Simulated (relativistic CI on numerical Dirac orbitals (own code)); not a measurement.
Relativistic CI calculation for Mo²⁺

Mo²⁺. Computed at this level: Dirac-Coulomb-Breit CI, KLI orbitals optimised for each configuration, model QED (radiative potential, 1s self-energy scaled to tabulated hydrogen-like ionisation energies), valence Slater integrals scaled by 0.85, one configuration in a parametric crystal field (relativistic CI on numerical Dirac orbitals, in-house).

## Input
```
atom Mo  Z=42  charge=2  electrons=40
nucleus A=98  rms_radius_fm=4.4091
hamiltonian dirac-coulomb  breit=on  qed=on  c_scale=1
orbitals kli  potential=per-configuration
slater_scale 0.85
correlation none
mixing on
configurations
  [Kr] 4d4
end
crystal_field Td 10Dq=-13150
```

Hardware: 1 CPU thread, shared host.

The program writes its results to a structured record and prints no log; tables and figures of this report are taken from that record.

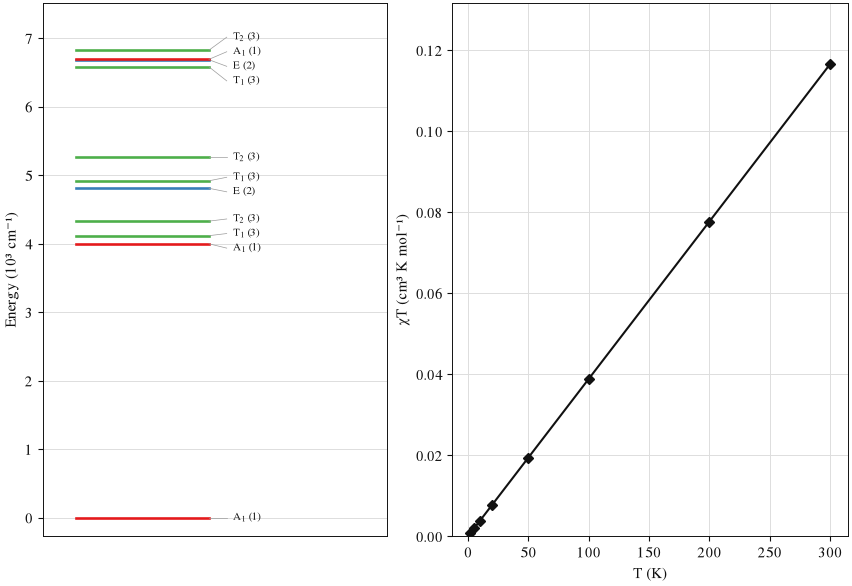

**Figure 1.** Mo²⁺ (4d⁴) in a field of Td symmetry with 10Dq = −13,150 cm⁻¹. Labels give the double-group representation and, in brackets, the degeneracy; the lowest 11 of 91 levels are drawn. One open-shell configuration in a parametric field without covalency; powder susceptibility by Van Vleck's formula. The ground level is A₁, a singlet, with total spin S = 0.13 (from expectation values). The next level lies at 4,000 cm⁻¹ (A₁). The field lowers the ground state by 8,980 cm⁻¹ against the free ion. χT is close to 0 cm³ K mol⁻¹ at 2 K, 0.0194 at 50 K and 0.117 at 300 K, an effective moment of 0.97 μB at room temperature.

## Key numbers

```tsv
quantity	value
outcome	converged
levels computed	91
```

## Remarks

To bear in mind: the configuration is the one typed, which at low charge need not be the free ion's ground configuration.
